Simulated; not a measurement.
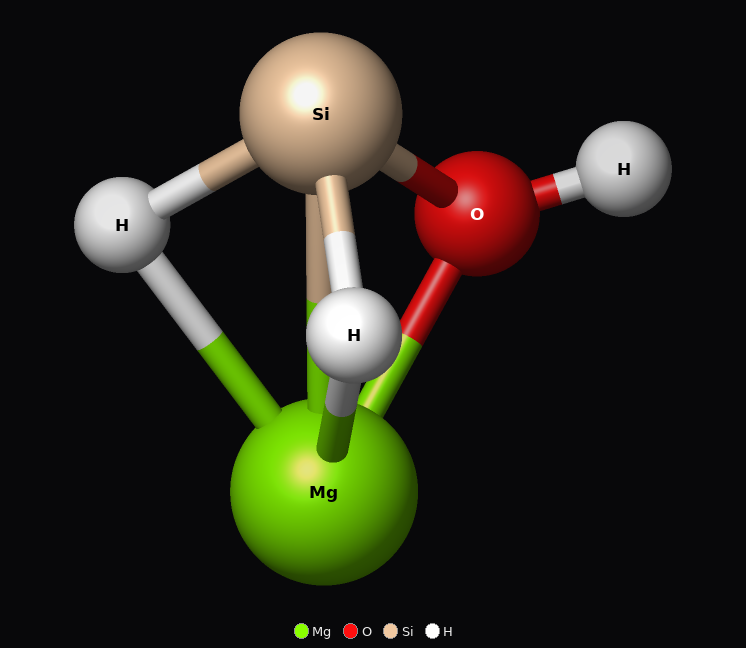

A ball-and-stick model of a molecule.

State: neutral, doublet.

**What is the molecular formula?**

H3MgOSi, 6 atoms: 3 hydrogen, 1 magnesium, 1 oxygen and 1 silicon.

**How many atoms are distinct by symmetry?**

6: 1 Mg, 1 O, 1 Si, 1 H, 1 H, 1 H.

**What is the point group of this geometry?**

C1.

The parts below concern this one geometry. Atoms keep their numbers from picture to picture. The computed structure is the end point of a PBE0-D4/def2-TZVP optimisation. No frequency run is at hand to confirm it as a minimum.

Shape

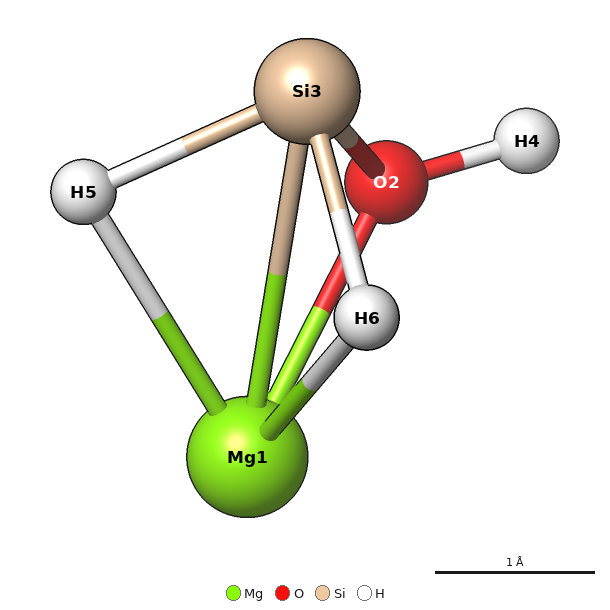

Atoms carry their numbers in the input. No frequency run is at hand to confirm it as a minimum.

Give the bond lengths.

```tsv
bond	length (Å)
Mg1–O2	2.008
Mg1–Si3	2.592
Mg1–H5	2.125
Mg1–H6	2.095
O2–Si3	1.824
O2–H4	0.957
Si3–H5	1.575
Si3–H6	1.596
```

Dipole moment

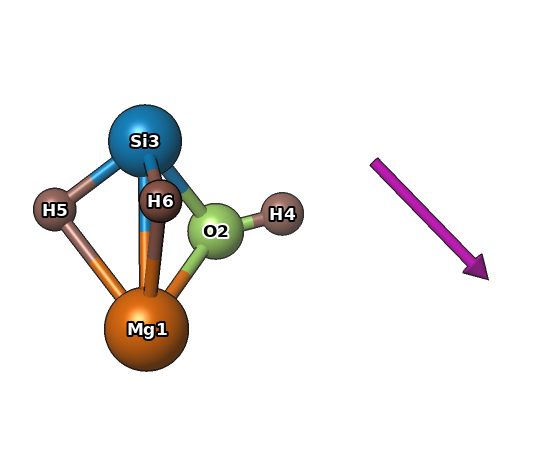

The arrow beside the molecule shows the direction of the dipole moment, from the negative to the positive end (its length means nothing). No frequency run is at hand to confirm it as a minimum. Method: UKS PBE0-D4/def2-TZVP.

**How large is the dipole moment?**

2.16 D; it points from the side of H5 to the side of H4 (the outermost atoms at the two ends).

Electronic properties

No frequency run is at hand to confirm it as a minimum. Properties computed with UKS PBE0-D4/def2-TZVPP.

Computed properties:

- HOMO energy (Kohn–Sham orbital): −5.04 eV
- ⟨S²⟩ of the determinant: 0.752

Charges

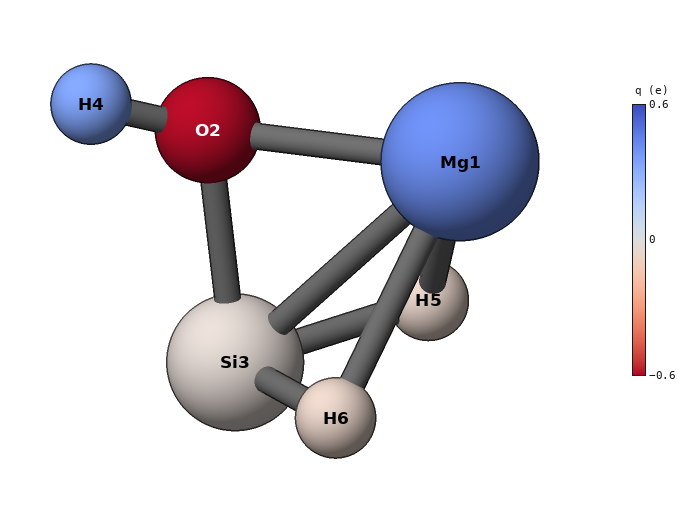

Atoms are coloured by their Mulliken charges. No frequency run is at hand to confirm it as a minimum. Level of theory: UKS PBE0-D4/def2-TZVP.

**Which atom carries the highest charge (most positive or least negative)?**

Mg1 (0.41 e).

**And the lowest?**

O2 (−0.59 e).

List the Mulliken charges.

```
atom  value (e)
 Mg1       0.41
  O2      −0.59
 Si3      −0.03
  H4       0.34
  H5      −0.06
  H6      −0.07
```

Mulliken values depend strongly on the basis set and can even reverse the polarity of a bond.

Wall time of the runs with 6 atoms in the input: PBE0-D4/def2-TZVPP, 4.2 s; PBE0-D4/def2-TZVP, 1.7 min. They ran on 2 threads of Arm Neoverse V2. Launch command: `dft run in.yaml --threads 2 --pin off --events-out ev --progress --plain --max-ram 4352MiB`. The times give a sense of scale, and aren't a controlled comparison. The hosts were shared with other jobs. The program was a development build.
